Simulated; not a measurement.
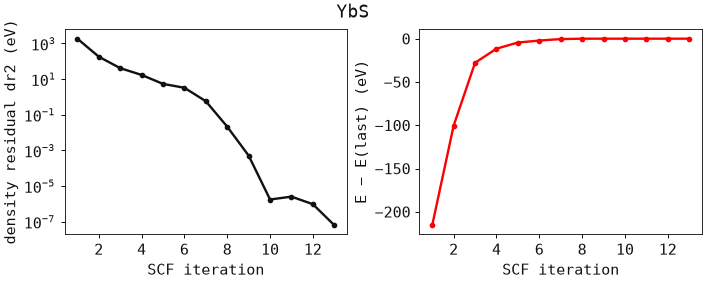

The plot shows the SCF iterations of a calculation: density residual dr2, Harris–Foulkes energy less its last value. The starting density is a sum of atomic densities corrected by a trained network.

YbS (4 atoms in the cell), run with an electronic-structure code.

```
crystal:
  lattice:
    - [4.735689195913, -2.886755663965e-11, 0.0]
    - [-2.367844597932, 4.101227148103, 0.0]
    - [0.0, 0.0, 5.5690689091]
  atoms:
    - { symbol: Yb, position: [0.6666666666667, 0.3333333333333, 0.0626] }
    - { symbol: Yb, position: [0.3333333333333, 0.6666666666667, 0.5626] }
    - { symbol: S, position: [0.6666666666667, 0.3333333333333, 0.5626] }
    - { symbol: S, position: [0.3333333333333, 0.6666666666667, 0.0626] }
basis:
  ecutwfc: "120 eV"
  ecutrho_ratio: 4
kpoints:
  mp_grid: { grid: [8, 8, 6] }
hamiltonian:
  xc: pbe
scf:
  occupations: { method: gaussian, width: 0.05 }
  max_iter: 60
output:
  forces: true
  stress: true
```

Command:
```bash
dft run input.yaml --threads 2 --pin off --max-ram 2662MiB --backend cpu --events-out ev --progress --plain --runs-dir out
```

> How did this run end?

It converged, after 13 iterations. The residual falls almost steadily, with no more than small rises or pauses.

> What is the residual at the start and at the end?

It starts near 2 × 10³ and ends near 6 × 10⁻⁸ eV.

> Is anything amiss with this input?

The input holds a fault (a cutoff far too low). The SCF closed all the same, which doesn't make the results meaningful for the real system.

Cost: the run behind this (4 atoms in its input) took 1.5 s (wall time) on 2 threads of Arm Neoverse V2, with a peak memory of 0.29 GiB. The host was shared, so the time is rough. The program was a development build.
